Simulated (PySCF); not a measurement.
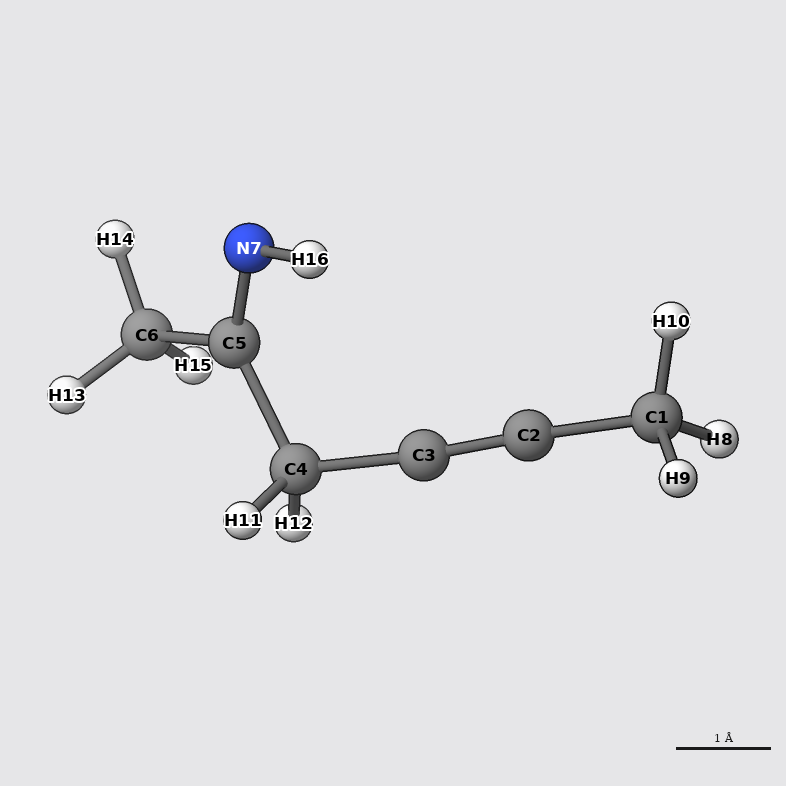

Orthographic view with a scale bar. Geometry: an image of a reaction path computed with GFN2-xTB, not a minimum.

Write Cartesian coordinates in Å in the frame of the picture: x to the right, y up, z towards the viewer, origin at the mean of the atomic positions.

```xyz
16
C6H9N
C    3.14  -0.29   1.12
C    1.76  -0.49   0.70
C    0.64  -0.70   0.35
C   -0.73  -0.85  -0.10
C   -1.39   0.51  -0.30
C   -2.33   0.60  -1.46
N   -1.23   1.52   0.43
H    3.81  -0.53   0.30
H    3.37  -0.95   1.96
H    3.29   0.74   1.42
H   -1.30  -1.40   0.66
H   -0.76  -1.42  -1.03
H   -3.19  -0.05  -1.29
H   -2.67   1.62  -1.59
H   -1.83   0.27  -2.37
H   -0.58   1.40   1.20
```

Timing: the PBE0/pcSseg-1 NMR shielding run behind this (16 atoms in its input) needed 10 s of wall time on one thread of AMD EPYC 9R45, with a peak memory of 0.77 GiB. The host was shared with other jobs, which can slow a run.
